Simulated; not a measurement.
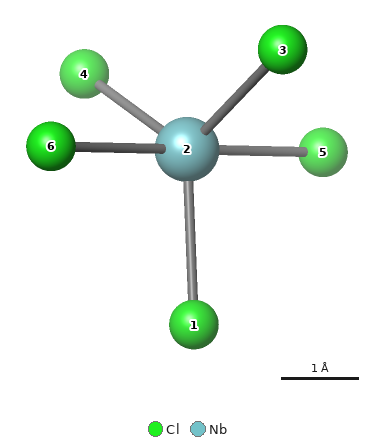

Fig. 1: The structure (ball-and-stick view, seen at a tilt; atoms are numbered from 1 in the order of the input). Sticks mark near contacts. Bond lengths as drawn: Cl–Nb 2.29 to 2.34 Å.

Frequency calculation, with input and output: NbCl$_{5}$

System: NbCl$_{5}$.
Method: PBE/def2-SVP, RKS, core potentials def2-SVP.

The geometry was optimised with PBE/def2-SVP. Figures and captions count atoms from 1; the log counts them from 0 in places.

Input
```yaml
crystal:
  periodic: [false, false, false]
  atoms:
    - {symbol: Cl, position_ang: [-2.205419, -0.171148, -0.597747]}
    - {symbol: Nb, position_ang: [-0.000013, 0.000001, -0.000001]}
    - {symbol: Cl, position_ang: [1.235196, -1.892768, 0.376882]}
    - {symbol: Cl, position_ang: [0.970408, 2.063937, 0.220925]}
    - {symbol: Cl, position_ang: [0.614770, -0.047737, -2.254870]}
    - {symbol: Cl, position_ang: [-0.614932, 0.047725, 2.254832]}
basis:
  gaussian:
    orbitals: def2-SVP
magnetization:
  spin_polarized: false
hamiltonian:
  xc: pbe
phonons:
  temperatures: {t_min: 298.15, t_max: 298.15, t_step: 1}
```

Machine: 1 thread of Arm Neoverse N1, 24 GiB of memory available, shared host.

Launch command:
```bash
dft run input.yaml --threads 1 --pin off --max-ram 3480MiB --events-out events.jsonl --progress --plain --runs-dir runs
```

The program's output
```
Functional definition: PBE
  name "PBE"
  parameter kappa = 0.804
  parameter beta = 0.06672455060314922
  exchange = pbe_x(kappa = kappa, mu = beta*pi^2/3)
  correlation = pbe_c(beta = beta)
1252 factors; their error is unknown
mean field evaluation 1: about -64126.5388 eV, gradient 1.9e1 eV
mean field evaluation 2: about -64112.1974 eV, gradient 8.2e1 eV
mean field evaluation 4: about -64127.4004 eV, gradient 4.9e0 eV
mean field evaluation 8: about -64127.4586 eV, gradient 2.6e-1 eV
mean field evaluation 16: about -64127.3890 eV, gradient 8.4e-5 eV
mean field -64127.38899612 eV, -2356.6380785018 hartree, gradient 1.7e-5 eV, S^2 0.000000; 0 other end points of the search recorded, 0 dependent functions left out
the calculation of the forces begins
reference -64127.38907179 eV, -2356.6380812827 hartree; 49, 49 occupied and 72, 72 virtual orbitals, 1252 factors
these checks for a lower state are left out or cut short: stability, starts, cluster_reference, orbital_swaps, neighbouring_geometries, increment
1252 factors; their error is unknown
mean field -64127.38897801 eV, -2356.6380778364 hartree, gradient 1.4e-6 eV, S^2 0.000000; 0 other end points of the search recorded, 0 dependent functions left out
the calculation of the forces begins
reference -64127.38905368 eV, -2356.6380806173 hartree; 49, 49 occupied and 72, 72 virtual orbitals, 1252 factors
these checks for a lower state are left out or cut short: stability, starts, cluster_reference, orbital_swaps, neighbouring_geometries, increment
1252 factors; their error is unknown
mean field -64127.38897647 eV, -2356.6380777799 hartree, gradient 1.5e-6 eV, S^2 0.000000; 0 other end points of the search recorded, 0 dependent functions left out
the calculation of the forces begins
reference -64127.38905215 eV, -2356.6380805609 hartree; 49, 49 occupied and 72, 72 virtual orbitals, 1252 factors
these checks for a lower state are left out or cut short: stability, starts, cluster_reference, orbital_swaps, neighbouring_geometries, increment
1252 factors; their error is unknown
mean field evaluation 32: about -64127.4599 eV, gradient 3.2e-1 eV
mean field -64127.38891775 eV, -2356.6380756219 hartree, gradient 2.6e-6 eV, S^2 0.000000; 0 other end points of the search recorded, 0 dependent functions left out
the calculation of the forces begins
reference -64127.38899342 eV, -2356.6380784028 hartree; 49, 49 occupied and 72, 72 virtual orbitals, 1252 factors
these checks for a lower state are left out or cut short: stability, starts, cluster_reference, orbital_swaps, neighbouring_geometries, increment
1252 factors; their error is unknown
mean field -64127.38891810 eV, -2356.6380756349 hartree, gradient 2.7e-6 eV, S^2 0.000000; 0 other end points of the search recorded, 0 dependent functions left out
the calculation of the forces begins
reference -64127.38899378 eV, -2356.6380784158 hartree; 49, 49 occupied and 72, 72 virtual orbitals, 1252 factors
these checks for a lower state are left out or cut short: stability, starts, cluster_reference, orbital_swaps, neighbouring_geometries, increment
1252 factors; their error is unknown
mean field -64127.38897921 eV, -2356.6380778805 hartree, gradient 1.6e-6 eV, S^2 0.000000; 0 other end points of the search recorded, 0 dependent functions left out
the calculation of the forces begins
reference -64127.38905489 eV, -2356.6380806615 hartree; 49, 49 occupied and 72, 72 virtual orbitals, 1252 factors
these checks for a lower state are left out or cut short: stability, starts, cluster_reference, orbital_swaps, neighbouring_geometries, increment
1252 factors; their error is unknown
mean field -64127.38898056 eV, -2356.6380779302 hartree, gradient 1.4e-6 eV, S^2 0.000000; 0 other end points of the search recorded, 0 dependent functions left out
the calculation of the forces begins
reference -64127.38905623 eV, -2356.6380807111 hartree; 49, 49 occupied and 72, 72 virtual orbitals, 1252 factors
these checks for a lower state are left out or cut short: stability, starts, cluster_reference, orbital_swaps, neighbouring_geometries, increment
1252 factors; their error is unknown
mean field evaluation 64: about -64127.3890 eV, gradient 1.4e-6 eV
mean field -64127.38897663 eV, -2356.6380777857 hartree, gradient 1.4e-6 eV, S^2 0.000000; 0 other end points of the search recorded, 0 dependent functions left out
the calculation of the forces begins
reference -64127.38905230 eV, -2356.6380805666 hartree; 49, 49 occupied and 72, 72 virtual orbitals, 1252 factors
these checks for a lower state are left out or cut short: stability, starts, cluster_reference, orbital_swaps, neighbouring_geometries, increment
1252 factors; their error is unknown
mean field -64127.38897520 eV, -2356.6380777331 hartree, gradient 1.4e-6 eV, S^2 0.000000; 0 other end points of the search recorded, 0 dependent functions left out
the calculation of the forces begins
reference -64127.38905087 eV, -2356.6380805141 hartree; 49, 49 occupied and 72, 72 virtual orbitals, 1252 factors
these checks for a lower state are left out or cut short: stability, starts, cluster_reference, orbital_swaps, neighbouring_geometries, increment
1252 factors; their error is unknown
mean field -64127.38898951 eV, -2356.6380782590 hartree, gradient 2.5e-6 eV, S^2 0.000000; 0 other end points of the search recorded, 0 dependent functions left out
the calculation of the forces begins
reference -64127.38906518 eV, -2356.6380810400 hartree; 49, 49 occupied and 72, 72 virtual orbitals, 1252 factors
these checks for a lower state are left out or cut short: stability, starts, cluster_reference, orbital_swaps, neighbouring_geometries, increment
1252 factors; their error is unknown
mean field -64127.38898869 eV, -2356.6380782289 hartree, gradient 1.9e-6 eV, S^2 0.000000; 0 other end points of the search recorded, 0 dependent functions left out
the calculation of the forces begins
reference -64127.38906436 eV, -2356.6380810099 hartree; 49, 49 occupied and 72, 72 virtual orbitals, 1252 factors
these checks for a lower state are left out or cut short: stability, starts, cluster_reference, orbital_swaps, neighbouring_geometries, increment
1252 factors; their error is unknown
mean field -64127.38897525 eV, -2356.6380777352 hartree, gradient 2.9e-6 eV, S^2 0.000000; 0 other end points of the search recorded, 0 dependent functions left out
the calculation of the forces begins
reference -64127.38905093 eV, -2356.6380805162 hartree; 49, 49 occupied and 72, 72 virtual orbitals, 1252 factors
these checks for a lower state are left out or cut short: stability, starts, cluster_reference, orbital_swaps, neighbouring_geometries, increment
1252 factors; their error is unknown
mean field evaluation 96: about -64127.3890 eV, gradient 1.4e-6 eV
mean field -64127.38897316 eV, -2356.6380776583 hartree, gradient 1.4e-6 eV, S^2 0.000000; 0 other end points of the search recorded, 0 dependent functions left out
the calculation of the forces begins
reference -64127.38904883 eV, -2356.6380804392 hartree; 49, 49 occupied and 72, 72 virtual orbitals, 1252 factors
Total energy: -64127.38907179 eV, -2356.6380812827 hartree
Atom 0 at    -2.205419    -0.171148    -0.597747 Å, force     0.000529     0.000041     0.000143 eV/Å
Atom 1 at    -0.000013     0.000001    -0.000001 Å, force    -0.000068    -0.000005    -0.000019 eV/Å
Atom 2 at     1.235196    -1.892768     0.376882 Å, force    -0.000265     0.000420    -0.000081 eV/Å
Atom 3 at     0.970408     2.063937     0.220925 Å, force    -0.000207    -0.000457    -0.000047 eV/Å
Atom 4 at     0.614770    -0.047737    -2.254870 Å, force     0.000161    -0.000012    -0.000569 eV/Å
Atom 5 at    -0.614932     0.047725     2.254832 Å, force    -0.000150     0.000013     0.000572 eV/Å
Dipole moment:     0.000028     0.000002     0.000008 e Å
Vibrations: 55.73 55.79 143.02 143.04 172.42 175.73 175.76 315.50 374.55 394.46 419.62 419.69 cm⁻¹, zero-point energy 0.176388 eV
```

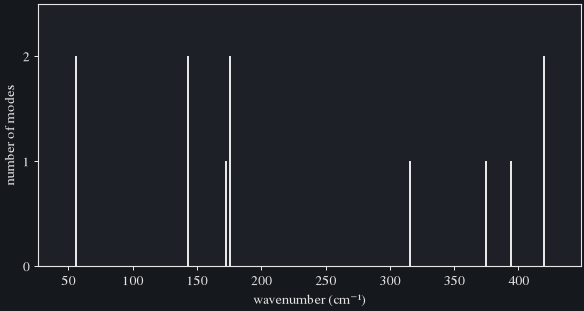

Fig. 2: Harmonic vibrational wavenumbers from the force constants; neighbouring modes closer than 3 cm⁻¹ are counted in one stick. 12 modes from 56 to 420 cm⁻¹, none imaginary.

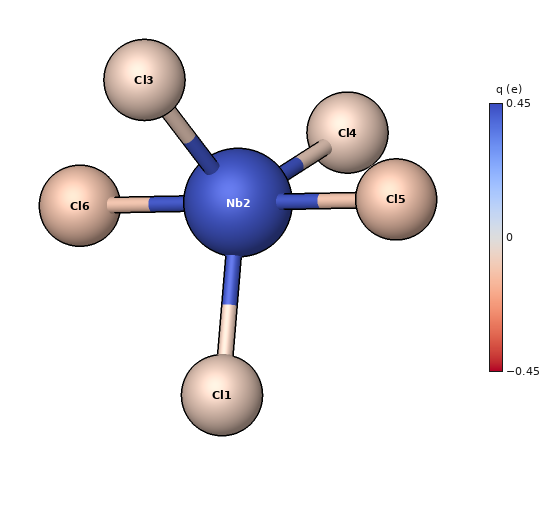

Fig. 3: Mulliken charges, as the colour of each atom (ball-and-stick view, seen at a tilt; atoms are numbered from 1 in the order of the input). By element: Cl −0.11 to −0.07 and Nb +0.43 e.

Key numbers

```tsv
quantity	value
outcome	converged
total energy	−2356.638081 hartree
basis functions	121
largest force	0.001 eV/Å
zero-point energy	0.006482 hartree
dipole moment	0.00 D
wavenumbers, lowest and highest	56 and 420 cm⁻¹
wall time	88 s
peak memory	0.18 GiB
```
